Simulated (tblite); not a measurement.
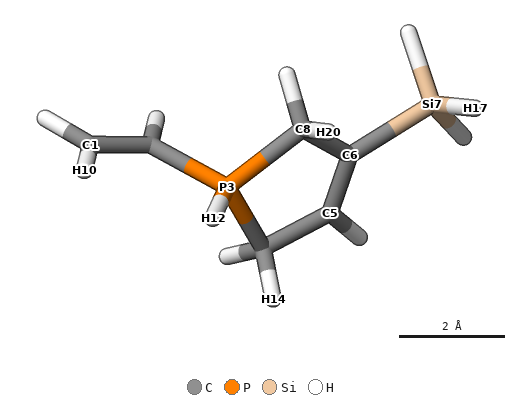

**Figure 1.** The structure as given in the input (stick view, seen at a tilt; atoms are numbered from 1 in the order of the input). Bond lengths as drawn: C–C 1.32 to 1.51 Å, C–H 1.08 to 1.09 Å, C–P 1.79 to 1.83 Å, C–Si 1.91 Å, H–P 1.38 Å and H–Si 1.46 Å.

Frequency calculation, with input and output: C$_{6}$H$_{12}$PSi (charge +1)

The run: frequency calculation of C$_{6}$H$_{12}$PSi, charge +1, SMILES C=C[P@H+]1CC=C([SiH3])C1. Method and program: GFN2-xTB harmonic vibrations, gas phase (tblite 0.8.0).

The input
```
{"job": {"kind": "ir", "xc": "GFN2-xTB", "basis": "xTB"}, "charge": 1, "multiplicity": 1}
C      3.465844     0.274206     0.962500
C      2.164271     0.021921     0.986907
P      1.147342    -0.080484    -0.480206
C      0.220701    -1.645178    -0.591888
C     -1.211657    -1.202546    -0.382241
C     -1.486134     0.089685    -0.297154
Si    -3.223221     0.840792    -0.048177
C     -0.305366     1.026587    -0.426179
H      4.041924     0.332429     1.871715
H      4.007610     0.431825     0.042955
H      1.619620    -0.134486     1.912265
H      1.946057     0.127501    -1.585316
H      0.546761    -2.358451     0.170760
H      0.353527    -2.120024    -1.568698
H     -1.963776    -1.969863    -0.319360
H     -3.095368     1.712948     1.118693
H     -3.494440     1.600878    -1.265801
H     -4.125769    -0.280942     0.165595
H     -0.237538     1.718152     0.417596
H     -0.375539     1.625729    -1.337909
```

The first line tells a small driver script what to run in tblite; the rest is the geometry in Å.

Command:
```bash
OMP_NUM_THREADS=1 python <driver script> task.json out
```

Output
```
mode    cm-1     km/mol
  1      19.8      0.74
  2      62.5      0.08
  3      70.4      0.07
  4     142.4      1.70
  5     171.1      0.80
  6     193.0      0.23
  7     206.6      1.14
  8     286.1      0.19
  9     359.4      0.07
 10     387.6      5.23
 11     514.2     29.39
 12     536.1     47.09
 13     552.6     37.36
 14     561.6     78.77
 15     677.1      2.44
 16     678.2      6.80
 17     734.9     23.64
 18     742.1    128.75
 19     754.2     34.24
 20     756.3    151.00
 21     769.9      0.72
 22     777.9    471.84
 23     810.9     22.60
 24     827.9      2.61
 25     872.0     15.93
 26     888.4     30.01
 27     917.5      5.65
 28     986.8     16.73
 29     992.7      9.02
 30     998.0     34.37
 31    1032.7     27.83
 32    1038.6     15.25
 33    1055.4     14.82
 34    1164.1     20.30
 35    1183.8      6.28
 36    1211.0      0.75
 37    1223.6      1.52
 38    1372.3     23.76
 39    1388.9     13.92
 40    1393.0     20.61
 41    1637.4      5.50
 42    1677.1     76.91
 43    2285.8    192.87
 44    2299.3    210.07
 45    2345.4    238.56
 46    2396.7     76.36
 47    2931.0      0.22
 48    2940.9      0.20
 49    2949.7      3.66
 50    2959.3      0.42
 51    3014.5      0.68
 52    3090.6      4.41
 53    3123.9      1.48
 54    3126.3      3.43
```

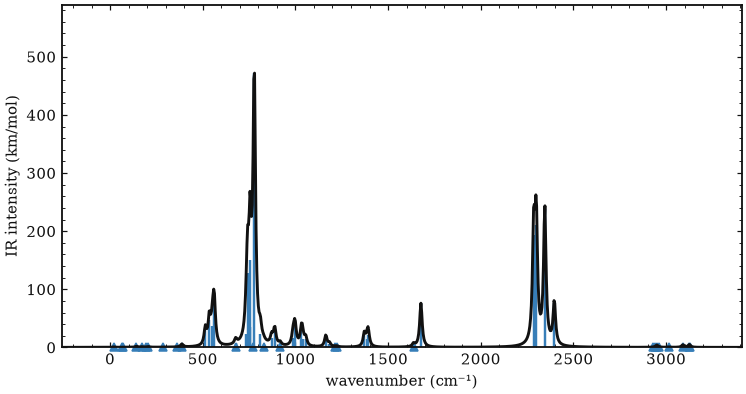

**Figure 2.** Harmonic infrared spectrum, unscaled: sticks (degenerate modes added up, dark ones marked on the axis) with a Lorentzian envelope of 16 cm⁻¹ full width, scaled to the tallest stick. 54 modes from 20 to 3126 cm⁻¹, none imaginary. The strongest line is at 778 cm⁻¹ (472 km/mol).

Key numbers

| quantity | value |
| --- | --- |
| outcome | converged |
| total energy | −618.7950 eV |
| zero-point energy | 94.4800 kcal/mol |
| hardware | 1 CPU thread, shared host |
| wall time | 1.6 s |
| peak memory | 0.18 GiB |

Hardware: one thread of Arm Neoverse N1. The machine was shared with other jobs.
